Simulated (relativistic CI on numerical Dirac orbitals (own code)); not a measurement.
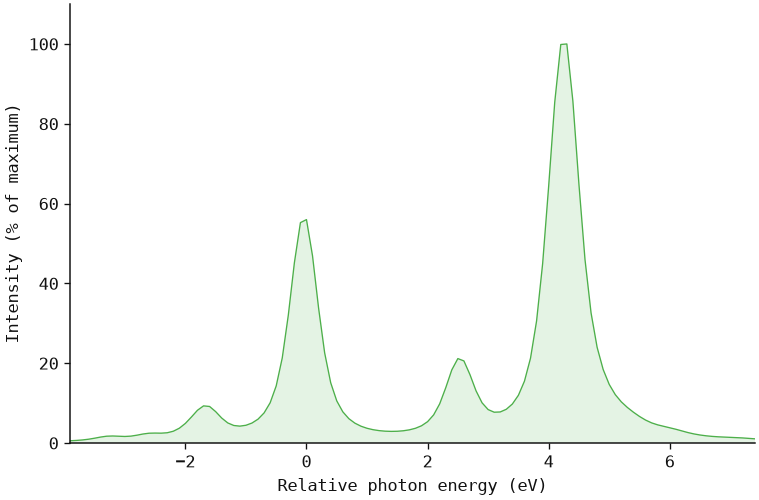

L₂,₃ X-ray absorption of nominal Sc³⁺ (d⁰) with Δ = 7.7, U_dd = 3.6, U_pd = 4.6, 10Dq = 0.8 (ligand 1.1), V(eg) = 2.6, V(t2g) = −1.32 eV, final-state hopping scaled by 0.8. Charge-transfer multiplet model of a cubic metal–ligand cluster, up to 2 ligand holes (L), atomic integrals computed for Dirac–Coulomb–Breit ions and scaled by 0.9, 300 K, Voigt broadening (Lorentzian 0.4 eV, Gaussian 0.3 eV). Energies are counted from the highest peak in the lower part of the range.

What does the figure show?

Answer. The main maxima lie at −1.7 eV (9), 0.0 eV (56), 2.5 eV (21) and 4.3 eV (100), heights in % of the largest. The ground state is 66 % d⁰, 31 % d¹L and 4 % d²L², with 0.38 d electrons and S = 0.00.
